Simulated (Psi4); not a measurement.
# Run report: GaNH2F2, single-point calculation

GaNH2F2, SMILES [NH2][Ga]([F])[F], computed with MP2/def2-TZVP, RHF (Psi4 1.11).

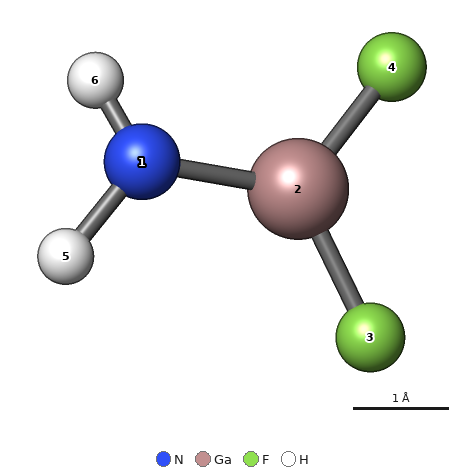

The structure (ball-and-stick view, seen at a tilt; atoms are numbered from 1 in the order of the input). Sticks mark near contacts.

The input (input.inp):
```
memory 1.6 GB

molecule system {
  0 1
  N     -0.394287     0.741354    -0.352233
  Ga     0.187413    -0.937646    -0.137533
  F      1.588213    -1.323946     0.818167
  F     -0.552087    -2.290046    -0.942933
  H      0.025100     1.704800     0.425700
  H     -1.296287     0.929754    -0.754933
  symmetry c1
}

set basis def2-TZVP
set reference rhf
set num_frozen_docc 12

e, wfn = energy("mp2", return_wfn=True)
```

Hardware: 1 thread of Intel Xeon (Granite Rapids), 64 GiB of memory available, shared host.

Launch command:
```bash
psi4 input.inp input.out -n 1
```

Log:
```
Psi4 1.11 release

    SCF Algorithm Type (re)set to DF.

   => Loading Basis Set <=

    Name: DEF2-TZVP
    Role: ORBITAL
    Keyword: BASIS

         ---------------------------------------------------------
                                   SCF
                              RHF Reference
                        1 Threads,   1525 MiB Core
         ---------------------------------------------------------

  ==> Geometry <==

    Molecular point group: c1
    Full point group: C1

    Geometry (in Angstrom), charge = 0, multiplicity = 1:

       Center              X                  Y                   Z               Mass
    ------------   -----------------  -----------------  -----------------  -----------------
         N           -0.604142963915     1.719476508488    -0.213027728925    14.003074004430
         GA          -0.022442963915     0.040476508488     0.001672271075    68.925573500000
         F            1.378357036085    -0.345823491512     0.957372271075    18.998403162730
         F           -0.761942963915    -1.311923491512    -0.803727728925    18.998403162730
         H           -0.184755963915     2.682922508488     0.564905271075     1.007825032230
         H           -1.506142963915     1.907876508488    -0.615727728925     1.007825032230

  Running in c1 symmetry.

  Rotational constants: A =      0.20132  B =      0.18860  C =      0.09748 [cm^-1]
  Rotational constants: A =   6035.36956  B =   5654.06590  C =   2922.47749 [MHz]
  Nuclear repulsion =  294.753467658281409

  Charge       = 0
  Multiplicity = 1
  Electrons    = 58
  Nalpha       = 29
  Nbeta        = 29

  ==> Algorithm <==

  SCF Algorithm Type is DF.
  DIIS enabled.
  MOM disabled.
  Fractional occupation disabled.
  Guess Type is SAD.
  Energy threshold   = 1.00e-08
  Density threshold  = 1.00e-08
  Integral threshold = 1.00e-12

  ==> Primary Basis <==

  Basis Set: DEF2-TZVP
    Blend: DEF2-TZVP
    Number of shells: 57
    Number of basis functions: 153
    Number of Cartesian functions: 175
    Spherical Harmonics?: true
    Max angular momentum: 3

   => Loading Basis Set <=

    Name: (DEF2-TZVP AUX)
    Role: JKFIT
    Keyword: DF_BASIS_SCF

  ==> Integral Setup <==

  DFHelper Memory: AOs need 0.097 GiB; user supplied 1.118 GiB.
  SCF_SUBTYPE=INCORE selected. In-core MEM_DF algorithm will be used.
  Using in-core AOs.

  ==> MemDFJK: Density-Fitted J/K Matrices <==

    J tasked:                   Yes
    K tasked:                   Yes
    wK tasked:                   No
    Memory [MiB]:              1144
    Algorithm:                 Core
    Schwarz Cutoff:           1E-12
    Mask sparsity (%):       4.7589
    Fitting Condition:        1E-10

   => Auxiliary Basis Set <=

  Basis Set: (DEF2-TZVP AUX)
    Blend: DEF2-UNIVERSAL-JKFIT
    Number of shells: 147
    Number of basis functions: 533
    Number of Cartesian functions: 690
    Spherical Harmonics?: true
    Max angular momentum: 5

  Minimum eigenvalue in the overlap matrix is 3.8927162867E-03.
  Reciprocal condition number of the overlap matrix is 6.7183989462E-04.
    Using symmetric orthogonalization.

  ==> Pre-Iterations <==

  SCF Guess: Superposition of Atomic Densities via on-the-fly atomic UHF (no occupation information).

   -------------------------
    Irrep   Nso     Nmo
   -------------------------
     A        153     153
   -------------------------
    Total     153     153
   -------------------------

  ==> Iterations <==

                           Total Energy        Delta E     RMS |[F,P]|

   @DF-RHF iter SAD: -2173.01330066960190   -2.17301e+03   0.00000e+00
   @DF-RHF iter   1: -2176.48386763056351   -3.47057e+00   1.87900e-02 DIIS/ADIIS
   @DF-RHF iter   2: -2176.64805766587415   -1.64190e-01   1.99804e-02 DIIS/ADIIS
   @DF-RHF iter   3: -2177.91086025315144   -1.26280e+00   9.06067e-04 DIIS/ADIIS
   @DF-RHF iter   4: -2177.91747161091507   -6.61136e-03   2.47802e-04 DIIS/ADIIS
   @DF-RHF iter   5: -2177.91805095677637   -5.79346e-04   9.12778e-05 DIIS
   @DF-RHF iter   6: -2177.91817586603929   -1.24909e-04   1.95779e-05 DIIS
   @DF-RHF iter   7: -2177.91818628453757   -1.04185e-05   5.40006e-06 DIIS
   @DF-RHF iter   8: -2177.91818709164772   -8.07110e-07   1.07611e-06 DIIS
   @DF-RHF iter   9: -2177.91818712824897   -3.66013e-08   4.57466e-07 DIIS
   @DF-RHF iter  10: -2177.91818713335670   -5.10772e-09   2.12347e-07 DIIS
   @DF-RHF iter  11: -2177.91818713487783   -1.52113e-09   4.70790e-08 DIIS
   @DF-RHF iter  12: -2177.91818713498242   -1.04592e-10   1.35247e-08 DIIS
   @DF-RHF iter  13: -2177.91818713499515   -1.27329e-11   5.53004e-09 DIIS
  Energy and wave function converged.

  ==> Post-Iterations <==

    Orbital Energies [Eh]
    ---------------------

    Doubly Occupied:

       1A   -378.850140     2A    -48.198000     3A    -42.529381
       4A    -42.524779     5A    -42.523922     6A    -26.250904
       7A    -26.249959     8A    -15.590392     9A     -6.434421
      10A     -4.533579    11A     -4.527126    12A     -4.526085
      13A     -1.536590    14A     -1.532056    15A     -1.253515
      16A     -1.245263    17A     -1.243962    18A     -1.240318
      19A     -1.231976    20A     -1.093271    21A     -0.691445
      22A     -0.644651    23A     -0.629374    24A     -0.620586
      25A     -0.606560    26A     -0.605927    27A     -0.599401
      28A     -0.542988    29A     -0.432909

    Virtual:

      30A      0.063921    31A      0.099212    32A      0.129564
      33A      0.162007    34A      0.180107    35A      0.213182
      36A      0.323887    37A      0.330226    38A      0.356464
      39A      0.359889    40A      0.366672    41A      0.373261
      42A      0.426487    43A      0.473797    44A      0.539474
      45A      0.558346    46A      0.577900    47A      0.594233
      48A      0.676036    49A      0.723246    50A      0.735414
      51A      0.786288    52A      0.791708    53A      0.836546
      54A      0.866638    55A      0.904362    56A      0.971980
      57A      0.984565    58A      0.988499    59A      1.037563
      60A      1.111861    61A      1.127098    62A      1.136578
      63A      1.141584    64A      1.145650    65A      1.165595
      66A      1.184540    67A      1.273365    68A      1.359837
      69A      1.423066    70A      1.437570    71A      1.454860
      72A      1.634284    73A      1.669600    74A      1.698001
      75A      1.760413    76A      1.894451    77A      1.993178
      78A      2.160400    79A      2.230138    80A      2.324006
      81A      2.349327    82A      2.370246    83A      2.393978
      84A      2.412382    85A      2.462985    86A      2.500546
      87A      2.529276    88A      2.552987    89A      2.568361
      90A      2.600490    91A      2.610940    92A      2.687263
      93A      2.711965    94A      2.765413    95A      2.811617
      96A      2.858162    97A      2.938968    98A      3.016974
      99A      3.042236   100A      3.162433   101A      3.395586
     102A      3.528995   103A      3.675304   104A      3.770248
     105A      3.789404   106A      3.863800   107A      3.922859
     108A      3.928635   109A      3.979794   110A      4.355574
     111A      4.388931   112A      4.407954   113A      4.435122
     114A      4.567860   115A      4.634849   116A      4.653380
     117A      4.740320   118A      4.805068   119A      4.887027
     120A      5.074167   121A      5.210217   122A      5.276754
     123A      5.443302   124A      5.584221   125A      5.939182
     126A      6.247715   127A      7.423594   128A      7.431641
     129A      7.434537   130A      7.436085   131A      7.437760
     132A      7.441805   133A      7.446122   134A      7.450401
     135A      7.461641   136A      7.465448   137A      7.466323
     138A      7.491223   139A      7.540843   140A      7.547104
     141A      8.921467   142A      8.951043   143A      8.970408
     144A      8.989450   145A      9.143677   146A      9.163197
     147A      9.192196   148A      9.354361   149A      9.440189
     150A      9.469150   151A     33.091002   152A     58.637479
     153A     58.733762

    Final Occupation by Irrep:
              A
    DOCC [    29 ]
    NA   [    29 ]
    NB   [    29 ]

  @DF-RHF Final Energy: -2177.91818713499515

   => Energetics <=

    Nuclear Repulsion Energy =            294.7534676582814086
    One-Electron Energy =               -3628.3643488994721338
    Two-Electron Energy =                1155.6926941061956313
    Total Energy =                      -2177.9181871349951507

Computation Completed

Properties will be evaluated at   0.000000,   0.000000,   0.000000 [a0]

Properties computed using the SCF density matrix

 Multipole Moments:

 ------------------------------------------------------------------------------------
     Multipole            Electronic (a.u.)      Nuclear  (a.u.)        Total (a.u.)
 ------------------------------------------------------------------------------------

 L = 1.  Multiply by 2.5417464519 to convert [e a0] to [Debye]
 Dipole X            :          1.4430423           -2.0180478           -0.5750055
 Dipole Y            :         -4.3729403            5.5977155            1.2247752
 Dipole Z            :          0.3338147           -0.2029099            0.1309048
 Magnitude           :                                                    1.3593535

 ------------------------------------------------------------------------------------

	total time  =          1 seconds =       0.02 minutes

  //>>>>>>>>>>>>>>>>>>>>>>>>>>>>>>>>>>>//
  //               DFMP2               //
  //<<<<<<<<<<<<<<<<<<<<<<<<<<<<<<<<<<<//

   => Loading Basis Set <=

    Name: (DEF2-TZVP AUX)
    Role: RIFIT
    Keyword: DF_BASIS_MP2

	 --------------------------------------------------------
	                          DF-MP2
	      2nd-Order Density-Fitted Moller-Plesset Theory
	              RMP2 Wavefunction,   1 Threads

	 --------------------------------------------------------

   => Auxiliary Basis Set <=

  Basis Set: (DEF2-TZVP AUX)
    Blend: DEF2-TZVP-RI
    Number of shells: 117
    Number of basis functions: 417
    Number of Cartesian functions: 533
    Spherical Harmonics?: true
    Max angular momentum: 5

	 --------------------------------------------------------
	                 NBF =   153, NAUX =   417
	 --------------------------------------------------------
	   CLASS    FOCC     OCC    AOCC    AVIR     VIR    FVIR
	   PAIRS      12      29      17     124     124       0
	 --------------------------------------------------------

	-----------------------------------------------------------
	 ==================> DF-MP2 Energies <====================
	-----------------------------------------------------------
	 Reference Energy          =   -2177.9181871349951507 [Eh]
	 Singles Energy            =      -0.0000000000000000 [Eh]
	 Same-Spin Energy          =      -0.2574705581920126 [Eh]
	 Opposite-Spin Energy      =      -0.6832249769408253 [Eh]
	 Correlation Energy        =      -0.9406955351328379 [Eh]
	 Total Energy              =   -2178.8588826701279686 [Eh]
	-----------------------------------------------------------
	 ================> DF-SCS-MP2 Energies <==================
	-----------------------------------------------------------
	 SCS Same-Spin Scale       =       0.3333333333333333 [-]
	 SCS Opposite-Spin Scale   =       1.2000000000000000 [-]
	 SCS Same-Spin Energy      =      -0.0858235193973375 [Eh]
	 SCS Opposite-Spin Energy  =      -0.8198699723289903 [Eh]
	 SCS Correlation Energy    =      -0.9056934917263278 [Eh]
	 SCS Total Energy          =   -2178.8238806267213477 [Eh]
	-----------------------------------------------------------

	total time  =          1 seconds =       0.02 minutes

    Psi4 run time: 0:00:02.09
```

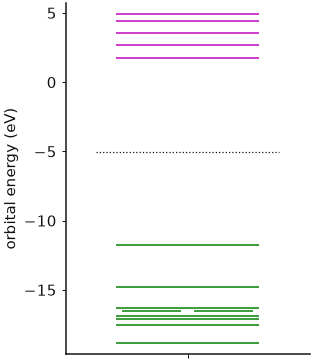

Orbital energies near the frontier (SCF reference); the dotted line parts filled from empty levels, and levels within 0.02 eV of each other stand side by side. Highest filled −11.78 eV, lowest empty 1.74 eV, 13.52 eV apart.

Summary:

```tsv
quantity	value
outcome	converged
total energy	−2178.858883 hartree
SCF energy	−2177.918187 hartree
MP2 energy	−2178.858883 hartree
correlation energy	−0.940696 hartree
basis functions	153
HOMO of the SCF reference	−11.78 eV
LUMO of the SCF reference	1.74 eV
wall time	2.9 s
peak memory	0.32 GiB
```
